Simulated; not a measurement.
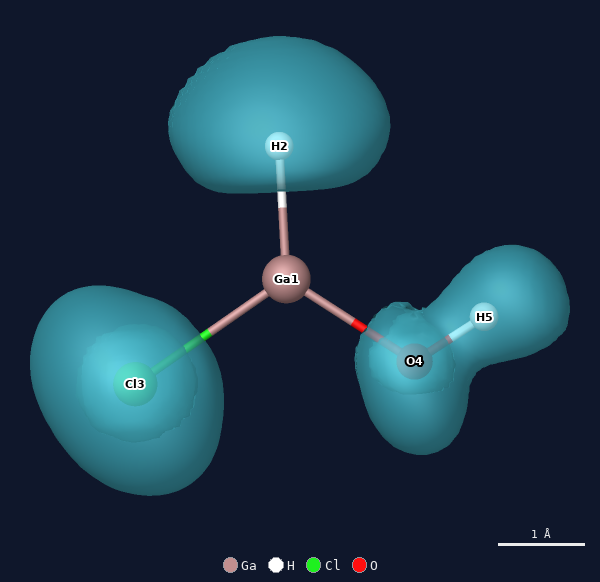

Figure. ClGaH2O. Isosurface of the ELF at 0.75 (cyan), seen across its widest extent. Core shells and regions of very low density are left out.

The calculation used RKS B3LYP/def2-SVP.

```xyz
5

Ga    0.0365   -0.0950    0.0142
H     0.0083   -0.0228    1.5677
Cl    1.8630    0.1557   -1.0975
O    -1.3705   -0.3837   -1.0424
H    -2.2074   -0.5009   -0.5735
```

**Identify the bonds, lone pairs and shells in this picture.**

At this value the surface marks out one region around a hydrogen nucleus, one region wrapped around Cl (its valence shell) and one joined region spread over several atoms (H, O), in which their bonds and any lone pairs are merged.

Values along some short contacts:
Ga–O (1.78 Å): the ELF peaks at about 0.85 in the valence shell of O, 0.6 Å from its nucleus, and is about 0.25 at the midpoint. Ga–Cl (2.15 Å): the ELF peaks at about 0.85 in the valence shell of Cl, 0.8 Å from its nucleus, and is about 0.55 at the midpoint.

Cost: the B3LYP/def2-SVP relaxation behind this (5 atoms in its input) took 17 s of wall time on one thread of Intel Xeon Platinum 8375C (Ice Lake), with a peak memory of 0.16 GiB. The host was shared, and the program was a development build.
